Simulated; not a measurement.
**LiO$_{3}$: single-point calculation**

- system: LiO$_{3}$ (Pm-3m, 4 atoms in the cell)
- method: DFT PBE, scalar-relativistic, plane waves, PAW, spin-polarised

The structure was made by swapping elements on the sites of another compound; it need not be a known phase. It belongs to a series of runs on one base structure; here: Cu3Au (L1_2) type (Pm-3m, No. 221). Figures and captions count atoms from 1; the log counts them from 0 in places.

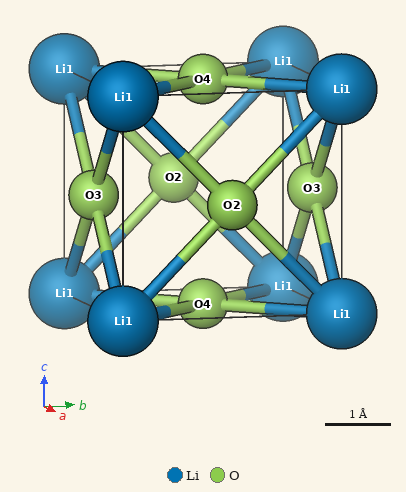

Figure 1. The structure (ball-and-stick view of the cell of the calculation, seen slightly off an axis; atoms are numbered from 1 in the order of the input).

## Input file
```yaml
crystal:
  lattice:
    - [3.4865482761, 0.0, 0.0]
    - [0.0, 3.4865482761, 0.0]
    - [0.0, 0.0, 3.4865482761]
  atoms:
    - { symbol: Li, position: [0.0, 0.0, 0.0] }
    - { symbol: O, position: [0.0, 0.5, 0.5], spin: 1.0 }
    - { symbol: O, position: [0.5, 0.0, 0.5], spin: 1.0 }
    - { symbol: O, position: [0.5, 0.5, 0.0], spin: 1.0 }
basis:
  ecutwfc: 420
kpoints:
  mp_grid: { grid: [6, 6, 6] }
hamiltonian:
  xc: pbe
scf:
  occupations: { method: gaussian, width: 0.1 }
  lower_state_search: "off"
output:
  forces: true
  stress: true
  eigenvalues: true
  populations: true
magnetization:
  spin_polarized: true
```

Launched with:
```bash
dft run input.yaml --threads 1 --pin off --max-ram 2560MiB --backend cpu --events-out ev --progress --plain --runs-dir out
```

## Log
```
Engine: dft, aarch64-unknown-linux-gnu
Pseudopotentials: kind: paw
Pseudopotential: Li, paw, valence charge 3, recommended cutoff 420 eV (normal), Li.paw
Pseudopotential: O, paw, valence charge 6, recommended cutoff 420 eV (normal), O.paw
Functional definition: PBE
  parameter kappa = 0.804
  parameter beta = 0.06672455060314922
  exchange = pbe_x(kappa = kappa, mu = beta*pi^2/3)
  correlation = pbe_c(beta = beta)
Crystal: 4 atoms, lattice volume = 42.383 Å³
Basis set: ecut = 420 eV, 799 PW (Γ), exchange–correlation on 48×48×48 points (8 copies of the dense FFT grid, shifted against one another)
Bands: 16, of which v1, the nominal top of the filled ones, is band 11 counted from 1 (10 counted from 0)
Symmetry: 48 space group operations
Space group: Pm-3m (ITA 221), of the structure as read, at distance tolerance 3.5e-5 Å
Magnetic group: BNS 221.92 (UNI 1594), of the structure as read, at distance tolerance 3.5e-5 Å
k-points: 20 of 216
Non-local potential: Li, projectors of the file, l = 0: 3, l = 1: 2, l = 2: 1
Non-local potential: O, projectors of the file, l = 0: 2, l = 1: 2, l = 2: 1
PAW form: soft (Blöchl's): semilocal exchange-correlation on the pseudo side does not see the compensation charge
PAW one-centre angular grid: Li, 110 points (default); XC on 64 Gauss nodes
PAW one-centre angular grid: O, 110 points (default); XC on 64 Gauss nodes
Initial density: superposition of atomic densities (chi_scale 0.1, normalization cell, long waves kept (reshape's long-wave potential 0.01 eV rms))
Starting moments: Σ|m| = 3 μB on 3 of 4 sites
Initial wavefunctions: pseudopotential atomic-orbital guess
Functional: x = pbe(κ = 0.804, μ = 0.2195149727645171), c = pbe(β = 0.06672455060314922)
SCF iter   1: F=—  HF=-1896.625155 eV  |F-HF|=—  |Δ(HF+E_count)|=         —  Δρ=3.31e-2 (↑3.19e-2 ↓3.31e-2)  dr2=6.90e-1  dr2_m=8.85e-2  M=3.006 μB ∫|m|=3.029 μB  β_m=1.00  ethr=3.10e-3  ⟨swp⟩=5.0  Hψ=2732  notcnv=0
preconditioner: auto → none  [metal: Δε(μ)=0.024 eV  Ē_g=12.924 eV  σ=0.100 eV  W_gap=0.14  n_scr=6 (ndim 8)  ℏωp=24.9 eV  f_vac=0.000  D(μ)=4.82/eV (n_scr^D=80)  sad-step TF]
SCF iter   2: F=—  HF=-1896.542279 eV  |F-HF|=—  |Δ(HF+E_count)|=   8.29e-2  Δρ=2.19e-2 (↑1.92e-2 ↓2.19e-2)  dr2=3.50e-1  dr2_m=4.15e-2  M=3.225 μB ∫|m|=3.259 μB  β_m=1.00  ethr=3.10e-3  ⟨swp⟩=1.9  Hψ=1046  notcnv=0  defer=39
SCF iter   3: F=—  HF=-1896.486574 eV  |F-HF|=—  |Δ(HF+E_count)|=   5.57e-2  Δρ=3.01e-2 (↑3.01e-2 ↓2.15e-2)  dr2=5.72e-2  dr2_m=2.24e-1  M=3.963 μB ∫|m|=3.984 μB  β_m=1.00  ethr=1.67e-3  ⟨swp⟩=2.5  Hψ=1011  notcnv=0  defer=39
SCF iter   4: F=—  HF=-1896.577902 eV  |F-HF|=—  |Δ(HF+E_count)|=   9.13e-2  Δρ=2.31e-2 (↑2.18e-2 ↓2.31e-2)  dr2=6.83e-3  dr2_m=1.94e-1  M=4.646 μB ∫|m|=4.669 μB  β_m=1.00  ethr=2.72e-4  ⟨swp⟩=2.5  Hψ=1212  notcnv=0  defer=39
SCF iter   5: F=—  HF=-1896.693428 eV  |F-HF|=—  |Δ(HF+E_count)|=   1.16e-1  Δρ=1.31e-2 (↑1.31e-2 ↓1.23e-2)  dr2=1.31e-3  dr2_m=6.20e-2  M=4.997 μB ∫|m|=5.025 μB  β_m=1.00  ethr=3.25e-5  ⟨swp⟩=2.0  Hψ=1247  notcnv=0  defer=40
SCF iter   6: F=—  HF=-1896.781434 eV  |F-HF|=—  |Δ(HF+E_count)|=   8.80e-2  Δρ=2.76e-3 (↑1.29e-3 ↓2.76e-3)  dr2=6.63e-4  dr2_m=1.25e-3  M=5.000 μB ∫|m|=5.038 μB  β_m=1.00  ethr=6.26e-6  ⟨swp⟩=2.0  Hψ=1111  notcnv=0  defer=40
SCF iter   7: F=—  HF=-1896.860481 eV  |F-HF|=—  |Δ(HF+E_count)|=   7.90e-2  Δρ=1.15e-3 (↑1.15e-3 ↓3.82e-4)  dr2=1.93e-4  dr2_m=2.14e-4  M=5.000 μB ∫|m|=5.041 μB  β_m=0.30  ethr=3.16e-6  ⟨swp⟩=2.0  Hψ=1114  notcnv=0  defer=40
Mixer restart at iter 7: flushing history
spin-set hold released at iteration 7 (site moments contracting): the magnetisation degrees of freedom join the quasi-Newton model from the next iteration; the mixer history was flushed
SCF iter   8: F=—  HF=-1896.905224 eV  |F-HF|=—  |Δ(HF+E_count)|=   4.47e-2  Δρ=1.01e-3 (↑1.01e-3 ↓5.72e-4)  dr2=7.25e-5  dr2_m=2.34e-4  M=5.000 μB ∫|m|=5.044 μB  β_m=0.65  ethr=9.18e-7  ⟨swp⟩=2.0  Hψ=1077  notcnv=0  defer=40
SCF iter   9: F=—  HF=-1896.951246 eV  |F-HF|=—  |Δ(HF+E_count)|=   4.60e-2  Δρ=4.68e-4 (↑4.68e-4 ↓4.35e-4)  dr2=7.34e-6  dr2_m=7.39e-5  M=5.000 μB ∫|m|=5.050 μB  β_m=0.82  ethr=3.45e-7  ⟨swp⟩=3.3  Hψ=1405  notcnv=0  defer=40
SCF iter  10: F=—  HF=-1896.951208 eV  |F-HF|=—  |Δ(HF+E_count)|=   3.75e-5  Δρ=1.45e-4 (↑4.02e-5 ↓1.45e-4)  dr2=3.50e-6  dr2_m=3.29e-6  M=5.000 μB ∫|m|=5.051 μB  β_m=0.89  ethr=3.49e-8  ⟨swp⟩=2.0  Hψ=1002  notcnv=0  defer=40
SCF iter  11: F=—  HF=-1896.951211 eV  |F-HF|=—  |Δ(HF+E_count)|=   2.92e-6  Δρ=7.87e-5 (↑7.87e-5 ↓3.01e-5)  dr2=2.97e-6  dr2_m=2.59e-7  M=5.000 μB ∫|m|=5.051 μB  β_m=0.72  ethr=1.67e-8  ⟨swp⟩=2.4  Hψ=962  notcnv=0  defer=40
SCF iter  12: F=-1896.951210 eV  HF=-1896.951210 eV  |F-HF|=3.81e-10  |Δ(HF+E_count)|=   1.11e-6  Δρ=4.84e-6 (↑3.68e-6 ↓4.84e-6)  dr2=8.80e-10  dr2_m=6.79e-9  M=5.000 μB ∫|m|=5.051 μB  ethr=4.76e-10  ⟨swp⟩=4.3  Hψ=2561  notcnv=0
SCF 1 converged in 12 iterations: F = -1896.951210 eV  dr2 = 8.80e-10
  greatest PAW one-centre occupation: 1.000 electrons in one spin orbital (limit 2), on the Li atom at site 0 (counted from 0), in its partial waves of l = 0
```

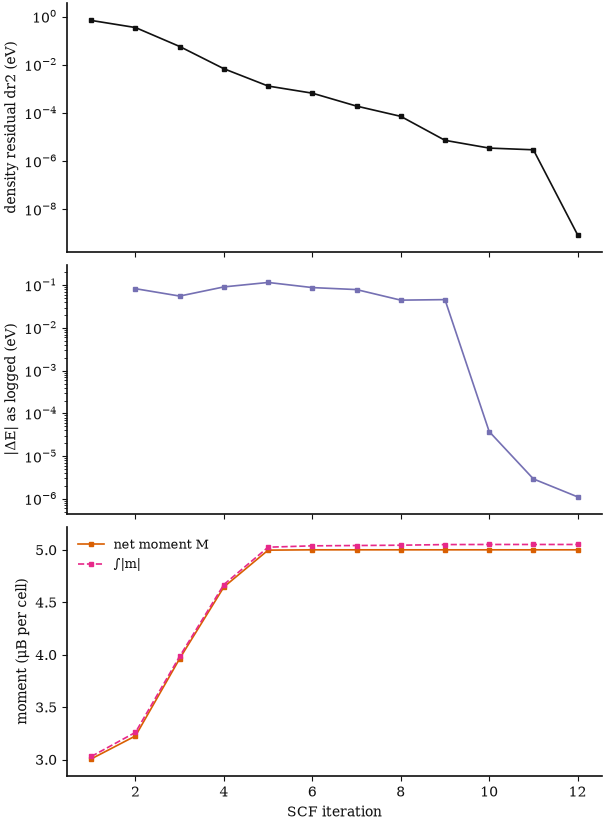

Figure 2. Convergence of the self-consistent field: density residual dr2, size of the energy change and magnetic moment against the SCF iteration. The residual falls at every step. The net moment goes from 3.0 to 5.0 μB per cell.

```
SCF converged after 12 iterations
Magnetization: 5.0000 μB (13.0000 up, 8.0000 down)
Absolute magnetization: 5.0507 μB (∫|ρ↑−ρ↓|, with the PAW one-centre terms)
Spin contamination: 0.0228 ħ² per cell (⟨S²⟩ above its minimum at these occupations)
Per-site moments (μB) at R_I (Å): [(-0.014404681789092771, 1.0169617956978882), (1.634961511693385, 1.0169617956978882), (1.6349615116933842, 1.0169617956978882), (1.6349615116933842, 1.0169617956978882)]
Free energy (F): -1896.951210 eV
Harris-Foulkes:  -1896.951210 eV  (|F-HF|=3.81e-10)
Internal energy: -1896.943097 eV  (E = F + TS)
E sigma→0 (E₀):  -1896.947153 eV
Entropy (-TS):   -0.008113 eV (-2.028 meV/atom)
Fermi energy:    1.641276 eV
--- Per-component energies (eV) ---
  E_band       = -177.905501
  E_kinetic    = 523.092640
  E_local      = -1073.701775  (includes V_loc(G=0)·N_el)
  E_nonlocal   = 115.757170
  E_hartree    = 329.707089
  E_xc         = -224.403780
  E_vxc        = -285.764785  (∫ρ·V_xc dr)
  E_paw        = -492.138920  (= ΣΔE_a)
  E_vpaw       = -116.710653  (= ΣTr[D̂ρ^β])
  E_aug_tail   = 0.006608  (compensation charges beyond the density's cutoff)
  E_ewald      = -1075.262130
  E_smearing   = -0.008113  (= −TS)
  E_closure    = -0.000000  (closes the sum)
  Σ components = -1896.951210   (vs F -1896.951210, Δ=0.00e0)
--- Forces (eV/Å), atoms counted from 1 ---
  atom   1  Li    -0.00000000     0.00000000    -0.00000000
  atom   2  O      0.00000000     0.00000000     0.00000000
  atom   3  O     -0.00000000    -0.00000000    -0.00000000
  atom   4  O     -0.00000000    -0.00000000     0.00000000
  max |Σ_I F_I| component: 1.05e-29 eV/Å
--- Stress (GPa, compression-positive) ---
       -3.675335      -0.000000      -0.000000
       -0.000000      -3.675335       0.000000
        0.000000       0.000000      -3.675335
  P = ⅓ Tr σ = -3.6753 GPa (-36.753 kbar)
--- Band table (eV; the first three rows and the last of 40) ---
  k-point 0 ↑: bands = ["-42.1783", "-17.5727", "-14.9974", "-14.9974", "-2.7690", "-2.7690", "-2.7690", "-0.1192", "-0.1192", "-0.1192", "0.9588", "0.9588", "0.9588", "9.6026", "16.4698", "16.4698"]
  k-point 1 ↑: bands = ["-42.1779", "-17.4422", "-15.1791", "-14.9844", "-2.6224", "-2.6224", "-2.5983", "-0.2345", "-0.2186", "-0.2186", "0.6165", "0.8657", "0.8657", "9.9640", "14.6045", "16.0472"]
  k-point 2 ↑: bands = ["-42.1771", "-17.0941", "-15.6280", "-14.9580", "-2.2396", "-2.2396", "-2.1225", "-0.5545", "-0.5545", "-0.4563", "-0.1709", "0.7306", "0.7306", "10.7817", "13.2344", "15.4001"]
  k-point 19 ↓: bands = ["-42.1993", "-12.9273", "-12.9273", "-12.9273", "-1.6396", "-1.1010", "-1.1010", "-1.1010", "3.9805", "3.9805", "3.9805", "4.4251", "4.4251", "12.0818", "15.5938", "15.5938"]
--- Löwdin populations: 4 sites ---
  site symbol       q [e]    m [muB]
     0     Li      2.2789    -0.0328
     1      O      6.2233     1.6864
     2      O      6.2233     1.6864
     3      O      6.2233     1.6864
  spilling = 0.002432 (of n_electrons = 21.000000)
```

## File populations.tsv
```
# site	symbol	l	j	q_up	q_dn
# orbitals = lowdin
# n_electrons = 21.000000
# spilling = 0.002432
0	Li	0_1S	-	0.992660	0.991957
0	Li	0_2S	-	0.130399	0.163898
1	O	0_2S	-	0.975398	0.962940
1	O	1_2P	-	2.979490	1.305511
2	O	0_2S	-	0.975398	0.962940
2	O	1_2P	-	2.979490	1.305511
3	O	0_2S	-	0.975398	0.962940
3	O	1_2P	-	2.979490	1.305511
```

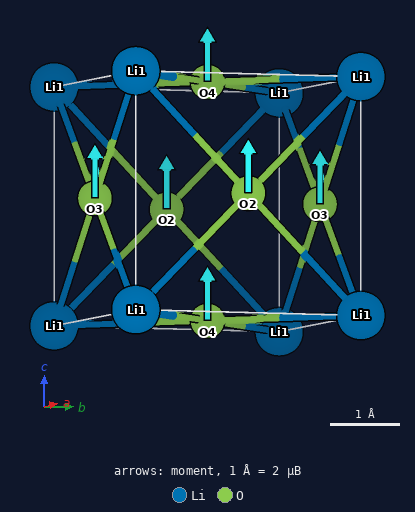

Figure 3. Magnetic moments of the sites as teal arrows (ball-and-stick view of the cell of the calculation, seen at an oblique angle; atoms are numbered from 1 in the order of the input); small moments hardly show. The run is collinear, so the axis drawn is arbitrary. Site moments: all 3 O atoms (1.63 μB). They are counted near the atoms and needn't add up to the moment of the cell.

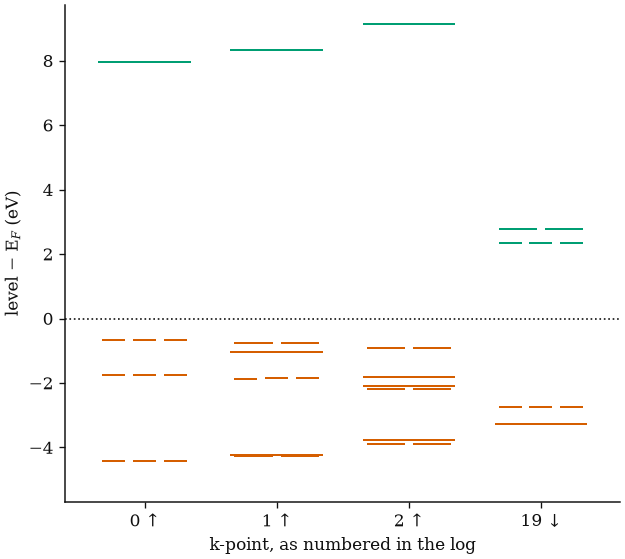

Figure 4. Kohn–Sham levels near the Fermi level (dotted) at the few k-points that the log prints; levels within 0.02 eV of each other stand side by side. The system is metallic on the full mesh.

## Key numbers

```csv
quantity,value
outcome,converged
space group (tolerance 0.01 Å),Pm-3m (221)
electrons treated,21
free energy,−1896.9512 eV
Fermi energy,1.641 eV
gap on the k-point mesh,none (metallic)
net moment of the cell,5.00 μB
integrated absolute moment,5.05 μB
pressure,−3.68 GPa
largest force (length of the vector),under 0.001 eV/Å
hardware,"1 thread of Arm Neoverse V1, 24 GiB of memory available, shared host"
wall time,2.8 s
peak memory,0.27 GiB
```
